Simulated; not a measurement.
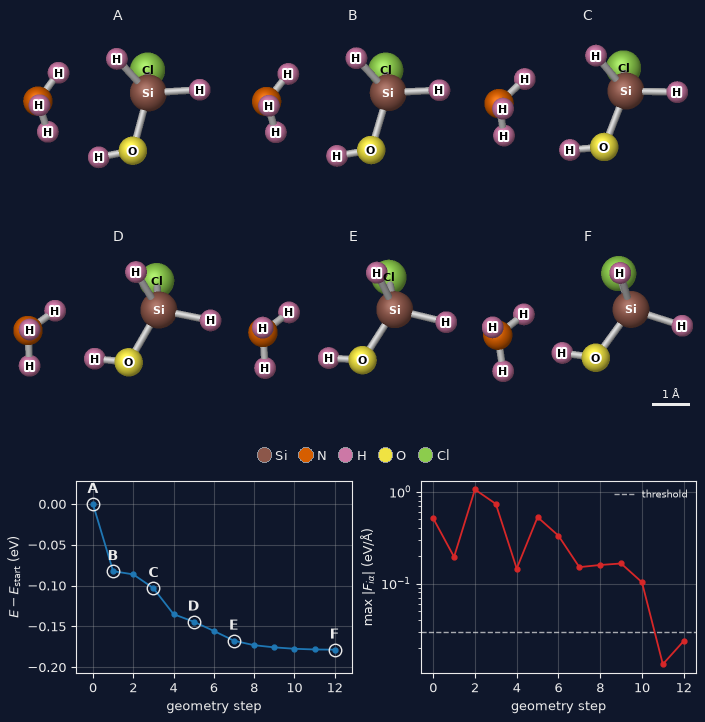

Frames of a relaxation of SiNH6OCl, marked on the history of the run. Style: ball-and-stick. Shown at a tilt.

The run was meant to prepare an end point of a later path (reaction) calculation, from a guessed geometry; whether the relaxed structure still is that end point isn't judged here.

Method: RKS PBE0-D4/def2-SVP.

Input
```yaml
crystal:
  periodic: [false, false, false]
  atoms:
    - { symbol: Si, position_ang: [-0.737642, 0.927874, -0.593165] }
    - { symbol: "N", position_ang: [1.32906, -0.966327, 0.808329] }
    - { symbol: H, position_ang: [0.656603, 1.129296, -1.063569] }
    - { symbol: H, position_ang: [-1.690938, 1.791519, -1.327404] }
    - { symbol: O, position_ang: [-1.287922, -0.617505, -0.791823] }
    - { symbol: H, position_ang: [1.267725, 0.020192, 1.043825] }
    - { symbol: Cl, position_ang: [-0.818753, 1.574833, 1.416215] }
    - { symbol: H, position_ang: [1.461468, -1.105282, -0.186304] }
    - { symbol: H, position_ang: [0.511566, -1.452538, 1.16383] }
    - { symbol: H, position_ang: [-0.691068, -1.302061, -0.469935] }
basis:
  gaussian: { orbitals: def2-SVP }
hamiltonian:
  xc: pbe0
  dispersion: d4
relax:
  f_tol: 0.03
  max_steps: 50
```

Run as
```bash
dft run input.yaml --threads 2 --pin off --max-ram 3072MiB --backend cpu --events-out ev --progress --plain --runs-dir out
```

> Describe the path.

The energy falls by 0.178 eV in 12 geometry steps. The largest force component goes from 0.51 to 0.024 eV/Å. H3 moves most after the best rigid fit: 1.04 Å. Largest moves by element: H 1.04 Å, Cl 0.61 Å, N 0.51 Å, O 0.43 Å, Si 0.41 Å. Among the contacts that change: Si1–Cl7 2.113 → 2.084 Å, O5–H10 0.964 → 0.975 Å, Si1–O5 1.652 → 1.645 Å, Si1–H3 1.485 → 1.490 Å. Among the angles between lasting bonds that change: O5–Si1–Cl7 112.8° → 109.1°, H4–Si1–Cl7 105.6° → 108.9°, H6–N2–H9 109.6° → 112.3°. Among other motions, groups turn about Si1–O5 by about 25°. From step 0 to 1: H9 moves most (0.20 Å), energy −0.082 eV. From step 1 to 3: H9 moves most (0.21 Å), energy −0.021 eV. From step 3 to 5: H10 moves most (0.39 Å), energy −0.041 eV. From step 5 to 7: H3 moves most (0.19 Å), energy −0.023 eV. From step 7 to 12: H3 moves most (0.26 Å), energy −0.011 eV.

Cost: the PBE0-D4/def2-SVP relaxation behind this (10 atoms in its input) needed 24 s of wall time on 2 threads of Intel Xeon Platinum 8488C (Sapphire Rapids), with a peak memory of 0.21 GiB. The host was shared, and the program was a development build.
